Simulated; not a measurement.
# Zn/BeO/Ru, plane by plane

A film of BeO between Zn and Ru, with empty space beyond the electrodes. The atoms were relaxed with PBE.

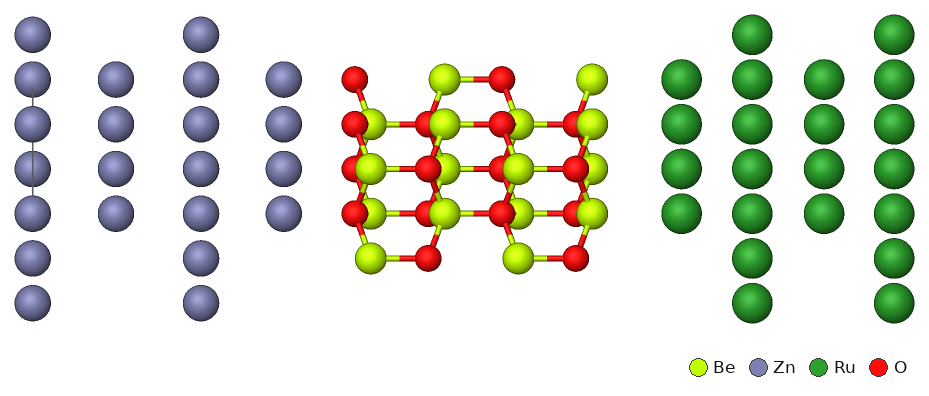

BeO has the wurtzite structure here. Left to right the picture shows four planes of Zn, eight planes that each hold Be or O, and four planes of Ru. From its first to its last plane the BeO film measures 7.12 Å. Next to it the electrodes' nearest planes stand 2.13 Å away on the left and 2.68 Å on the right. To share one net in the plane, the materials are stretched (+) or compressed (−) along the interface: Zn by +0.9 %, BeO by −0.9 % and Ru by −1.3 %.

```
plane  atoms  distance to the next (Å)
    1   1 Zn                      2.50
    2   1 Zn                      2.55
    3   1 Zn                      2.48
    4   1 Zn                      2.13
    5    1 O                      0.48
    6   1 Be                      1.72
    7    1 O                      0.49
    8   1 Be                      1.72
    9    1 O                      0.49
   10   1 Be                      1.72
   11    1 O                      0.49
   12   1 Be                      2.68
   13   1 Ru                      2.12
   14   1 Ru                      2.15
   15   1 Ru                      2.10
   16   1 Ru
```

Measured cost: 70 s on 4 threads of Arm Neoverse V2, shared host (relaxation of atoms, PBE, BeZnRuO, 16 atoms, k-mesh 12×12×1, cutoff 420 eV).
